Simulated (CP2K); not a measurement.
**HF/3-21G run of C3H8O (methoxyethane)**

What is the energy change on altering one bond length of C3H8O (methoxyethane) at HF/3-21G? 

The calculation is run with CP2K 2026.2.

3 further runs of the same task are left out: 3 set aside as unsound or not needed.

### 1 The structure to begin with

C3H8O has 12 atoms, charge 0, and is taken as a singlet. SMILES: `CCOC`. Geometry: relaxed at PBE0-D4/def2-TZVP. This is one conformer, not always the lowest.

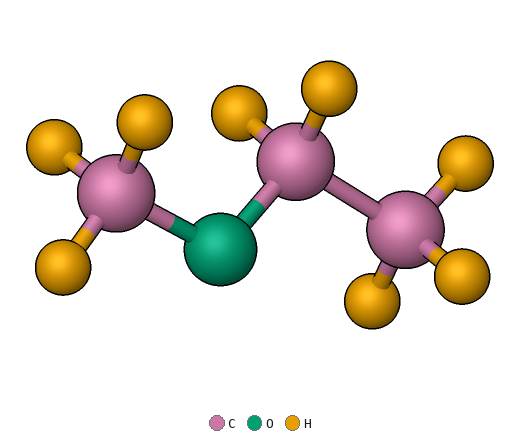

The structure, seen from a chosen angle (carbon pink, oxygen teal, hydrogen amber).

### 2 A single-point energy at HF/3-21G

The input, run.inp:

```
&GLOBAL
  PROJECT run
  RUN_TYPE ENERGY
  PRINT_LEVEL MEDIUM
&END GLOBAL

&FORCE_EVAL
  METHOD Quickstep
  &DFT
    BASIS_SET_FILE_NAME ./3_21g.basis
    POTENTIAL_FILE_NAME POTENTIAL
    ! Quickstep
    &QS
      METHOD GAPW
      EPS_DEFAULT 1.0E-10
    &END QS
    &MGRID
      CUTOFF 280
      REL_CUTOFF 50
      NGRIDS 4
    &END MGRID
    ! cluster boundary conditions
    &POISSON
      PERIODIC NONE
      POISSON_SOLVER MULTIPOLE
    &END POISSON
    ! SCF settings
    &SCF
      SCF_GUESS ATOMIC
      EPS_SCF 1.0E-07
      MAX_SCF 100
      ADDED_MOS 5
      &DIAGONALIZATION
        ALGORITHM STANDARD
      &END DIAGONALIZATION
      &MIXING
        METHOD DIRECT_P_MIXING
        ALPHA 0.4
      &END MIXING
    &END SCF
    ! functional
    &XC
      &XC_FUNCTIONAL NONE
      &END XC_FUNCTIONAL
      &HF
        FRACTION 1
        &SCREENING
          EPS_SCHWARZ 1.0E-10
        &END SCREENING
        &MEMORY
          MAX_MEMORY 1050
        &END MEMORY
      &END HF
    &END XC
    ! extra output
    &PRINT
      &MOMENTS
        PERIODIC F
        REFERENCE COM
        MAX_MOMENT 1
      &END MOMENTS
      &MO ON
        ENERGIES T
        OCCUPATION_NUMBERS T
        NDIGITS 6
        &EACH
          QS_SCF 0
        &END EACH
        ADD_LAST NUMERIC
      &END MO
      &LOWDIN ON
      &END LOWDIN
      &HIRSHFELD OFF
      &END HIRSHFELD
      &MO_MOLDEN ON
        NDIGITS 8
      &END MO_MOLDEN
    &END PRINT
  &END DFT
  ! atoms, cell and kinds
  &SUBSYS
    ! vacuum box
    &CELL
      ABC 11.9 9.3 10.3
      PERIODIC NONE
    &END CELL
    &COORD
      C     -1.552400     0.504300     0.733800
      C     -0.424200    -0.307900     0.152000
      O      0.626400     0.556900    -0.197600
      C      1.717300    -0.124000    -0.747300
      H     -1.913800     1.234400     0.007100
      H     -1.218500     1.042600     1.623000
      H     -2.383900    -0.145800     1.014400
      H     -0.764400    -0.862800    -0.737000
      H     -0.068400    -1.054400     0.880100
      H      2.482200     0.614500    -0.988900
      H      2.138100    -0.852700    -0.039400
      H      1.438600    -0.660100    -1.666100
    &END COORD
    &TOPOLOGY
      &CENTER_COORDINATES
      &END CENTER_COORDINATES
    &END TOPOLOGY
    &KIND C
      BASIS_SET 3-21G
      POTENTIAL ALL
      LEBEDEV_GRID 194
      RADIAL_GRID 100
    &END KIND
    &KIND O
      BASIS_SET 3-21G
      POTENTIAL ALL
      LEBEDEV_GRID 194
      RADIAL_GRID 100
    &END KIND
    &KIND H
      BASIS_SET 3-21G
      POTENTIAL ALL
      LEBEDEV_GRID 194
      RADIAL_GRID 100
    &END KIND
  &END SUBSYS
&END FORCE_EVAL
```

Launch:

```console
$ OMP_NUM_THREADS=1 cp2k.psmp run.inp > run.out
```

Log:

```text
CP2K| version string:                                       CP2K version 2026.2
[...]
 GLOBAL| Method name                                                        CP2K
[...]
 GLOBAL| Run type                                                         ENERGY
[...]
 DFT| Spin restricted Kohn-Sham (RKS) calculation                            RKS
 DFT| Multiplicity                                                             1
[...]
 DFT| Charge                                                                   0
[...]
 QS| Method:                                                                GAPW
[...]
 QS| Density cutoff [a.u.]:                                                140.0
[...]
 QS| Relative density cutoff [a.u.]:                                        25.0
[...]
                             - Atoms:                                         12
[...]
                             - Spherical basis functions:                     52
[...]
 Number of electrons:                                                         34
[...]
     1 P_Mix/Diag. 0.40E+00    0.7     0.53563299      -193.2960425705 -1.93E+02
[...]
    16 DIIS/Diag.  0.78E-07    0.3     0.00000003      -192.0360688504 -2.84E-14
  *** SCF run converged in    16 steps ***
[...]
  Overlap energy of the core charge distribution:               0.00000615803286
  Self energy of the core charge distribution:               -171.53215175597731
  Core Hamiltonian energy:                                    -23.51219290186696
  Hartree energy:                                              61.04501756188477
  Exchange-correlation energy:                                  0.00000000000000
  Hartree-Fock Exchange energy:                               -26.55681657714590
[...]
                     Mulliken Population Analysis
 #  Atom  Element  Kind  Atomic population                           Net charge
       1     C        1          6.603958                             -0.603958
       2     C        1          6.040953                             -0.040953
       3     O        2          8.661579                             -0.661579
       4     C        1          6.230889                             -0.230889
       5     H        3          0.782579                              0.217421
       6     H        3          0.782625                              0.217375
       7     H        3          0.808427                              0.191573
       8     H        3          0.822306                              0.177694
       9     H        3          0.822255                              0.177745
      10     H        3          0.788386                              0.211614
      11     H        3          0.828080                              0.171920
      12     H        3          0.827963                              0.172037
[...]
  Dipole moment [Debye]
    X=  0.4292875E-01 Y= -0.1593523E+01 Z= -0.2082909E+00  Total=      1.6076511
 ENERGY| Total FORCE_EVAL ( QS ) energy [hartree]           -192.036068850375131
[...]
```

Wall time 6.3 s (1 thread of Arm Neoverse V1, shared host); peak memory 0.56 GiB.

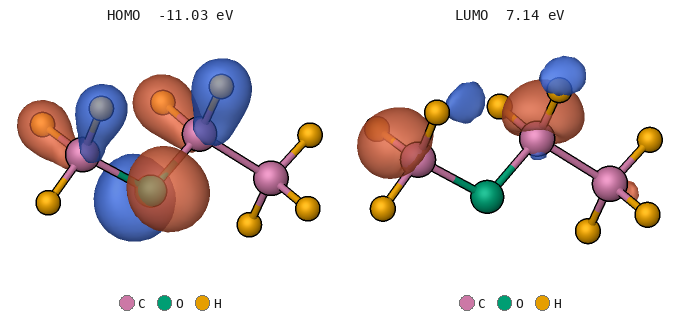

Frontier orbitals of this run, surfaces at ±0.2 Å^-3/2.

### 3 The distorted shape

The input, job.inp:

```
&GLOBAL
  PROJECT_NAME job
  RUN_TYPE ENERGY
  PRINT_LEVEL MEDIUM
&END GLOBAL

&FORCE_EVAL
  METHOD QS
  &DFT
    BASIS_SET_FILE_NAME ./3_21g.basis
    POTENTIAL_FILE_NAME POTENTIAL
    &QS
      METHOD GAPW
      EPS_DEFAULT 1.0E-10
    &END QS
    &MGRID
      CUTOFF 280
      REL_CUTOFF 50
      NGRIDS 4
    &END MGRID
    &POISSON
      PERIODIC NONE
      POISSON_SOLVER MULTIPOLE
    &END POISSON
    &SCF
      SCF_GUESS ATOMIC
      EPS_SCF 1.0E-07
      MAX_SCF 150
      ADDED_MOS 3
      &DIAGONALIZATION
        ALGORITHM STANDARD
      &END DIAGONALIZATION
      &MIXING
        METHOD DIRECT_P_MIXING
        ALPHA 0.4
      &END MIXING
    &END SCF
    &XC
      &XC_FUNCTIONAL NONE
      &END XC_FUNCTIONAL
      &HF
        FRACTION 1
        &SCREENING
          EPS_SCHWARZ 1.0E-10
        &END SCREENING
        &MEMORY
          MAX_MEMORY 1050
        &END MEMORY
      &END HF
    &END XC
    &PRINT
      &MOMENTS
        PERIODIC F
        REFERENCE COM
        MAX_MOMENT 1
      &END MOMENTS
      &MO ON
        ENERGIES T
        OCCUPATION_NUMBERS T
        NDIGITS 6
        &EACH
          QS_SCF 0
        &END EACH
        ADD_LAST NUMERIC
      &END MO
      &LOWDIN ON
      &END LOWDIN
      &HIRSHFELD OFF
      &END HIRSHFELD
    &END PRINT
  &END DFT
  &SUBSYS
    &CELL
      ABC 11.9 9.5 11.4
      PERIODIC NONE
    &END CELL
    &COORD
      C      4.348450     5.288818     7.006642
      C      5.476650     4.476618     6.424842
      O      6.527250     5.341418     6.075242
      C      7.618150     4.660518     5.525542
      H      3.987050     6.018918     6.279942
      H      4.682350     5.827118     7.895843
      H      3.516950     4.638718     7.287242
      H      5.136450     3.921717     5.535842
      H      5.832450     3.730118     7.152942
      H      8.383050     5.399018     5.283942
      H      8.038950     3.931818     6.233442
      H      7.005002     3.481082     3.504158
    &END COORD
    &KIND C
      BASIS_SET 3-21G
      POTENTIAL ALL
      LEBEDEV_GRID 194
      RADIAL_GRID 100
    &END KIND
    &KIND O
      BASIS_SET 3-21G
      POTENTIAL ALL
      LEBEDEV_GRID 194
      RADIAL_GRID 100
    &END KIND
    &KIND H
      BASIS_SET 3-21G
      POTENTIAL ALL
      LEBEDEV_GRID 194
      RADIAL_GRID 100
    &END KIND
  &END SUBSYS
&END FORCE_EVAL
```

Launch:

```console
$ OMP_NUM_THREADS=1 cp2k.psmp -i job.inp > job.out 2>&1
```

Log (excerpt; [...] marks lines left out):

```text
CP2K| version string:                                       CP2K version 2026.2
[...]
 GLOBAL| Method name                                                        CP2K
[...]
 GLOBAL| Run type                                                         ENERGY
[...]
 DFT| Spin restricted Kohn-Sham (RKS) calculation                            RKS
 DFT| Multiplicity                                                             1
[...]
 DFT| Charge                                                                   0
[...]
 QS| Method:                                                                GAPW
[...]
 QS| Density cutoff [a.u.]:                                                140.0
[...]
 QS| Relative density cutoff [a.u.]:                                        25.0
[...]
                             - Atoms:                                         12
[...]
                             - Spherical basis functions:                     52
[...]
 Number of electrons:                                                         34
[...]
     1 P_Mix/Diag. 0.40E+00    0.7     0.54335204      -192.8719245287 -1.93E+02
[...]
    18 DIIS/Diag.  0.11E-06    0.3     0.00000005      -191.8340473813 -1.71E-13
  *** SCF run converged in    18 steps ***
[...]
  Overlap energy of the core charge distribution:               0.00000547511229
  Self energy of the core charge distribution:               -171.53215175597731
  Core Hamiltonian energy:                                    -24.02136593714975
  Hartree energy:                                              61.54360007411380
  Exchange-correlation energy:                                  0.00000000000000
  Hartree-Fock Exchange energy:                               -26.28187192364642
[...]
                     Mulliken Population Analysis
 #  Atom  Element  Kind  Atomic population                           Net charge
       1     C        1          6.609122                             -0.609122
       2     C        1          6.062619                             -0.062619
       3     O        2          8.633054                             -0.633054
       4     C        1          6.021465                             -0.021465
[...]
  Dipole moment [Debye]
    X=  0.1321202E+00 Y= -0.3170042E+00 Z=  0.2303230E+01  Total=      2.3286936
 ENERGY| Total FORCE_EVAL ( QS ) energy [hartree]           -191.834047381284506
[...]
```

Run time: 7.2 s. Hardware: 1 thread of Arm Neoverse V1, shared host; peak memory 0.6 GiB.

### 4 What came out

Level: HF/3-21G.

| quantity | value |
| --- | --- |
| first shape: total energy | -192.03607 Eh |
| first shape: dipole moment | 1.61 D |
| first shape: HOMO energy | -11.03 eV |
| first shape: LUMO energy | 7.14 eV |
| first shape: HOMO–LUMO gap | 18.18 eV |
| distorted shape: total energy | -191.83405 Eh |
| distorted shape: dipole moment | 2.33 D |
| distorted shape: HOMO energy | -8.26 eV |
| distorted shape: LUMO energy | 1.20 eV |
| distorted shape: HOMO–LUMO gap | 9.46 eV |
| energy change with the C4–H12 bond stretched from 1.100 to 2.419 Å | 5.497 eV |

One bond (distorted shape) is far stretched, which a spin-restricted single reference describes badly; a broken-symmetry solution may lie lower. With the C4–H12 bond stretched from 1.100 to 2.419 Å the energy rises by 5.50 eV (530 kJ/mol). The first shape isn't relaxed at this level, so the change isn't measured from a minimum. A restricted reference can't describe the breaking bond well at this length.
